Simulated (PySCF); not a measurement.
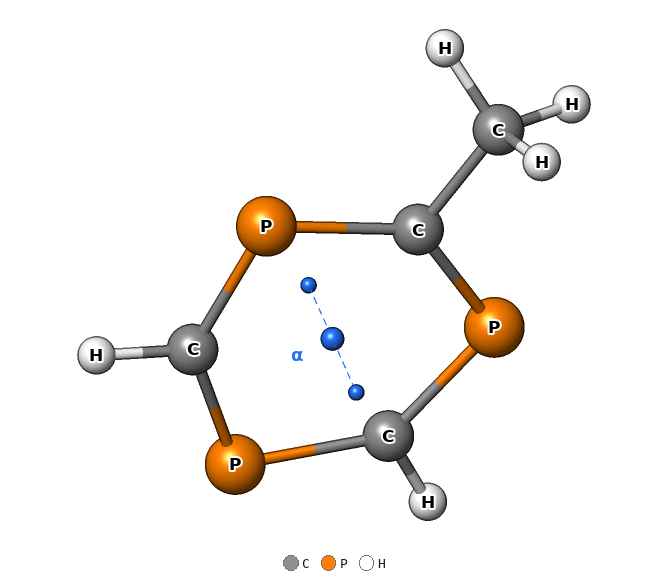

The small points mark where nucleus-independent chemical shifts (NICS) were computed: at the centre of each lettered ring and 1 Å above and below it. Computed geometry: GFN2-xTB optimisation. No frequency run is at hand to confirm it as a minimum. Level of theory: GIAO PBE0/pcSseg-1 NMR shielding, non-relativistic, gas phase (PySCF 2.14.0).

Give NICS(0), NICS(1) and the out-of-plane component NICS(1)zz for each ring (means of the two sides).

| ring | members | NICS(0) | NICS(1) | NICS(1)zz |
| --- | --- | --- | --- | --- |
| α | C3P3 | −6.0 | −9.6 | −23.5 |

Values in ppm.

**What do the values say about the ring currents?**

Ring α: diatropic, as in an aromatic ring. NICS is one index among several.

The geometry is semi-empirical. Around P such bond lengths and angles can be off by a tenth of an ångström or more and by several degrees, and values that hang on the shape move with them.

The PBE0/pcSseg-1 NMR shielding run behind this (12 atoms in its input) took 19 s (wall time) on one thread (processor not recorded).
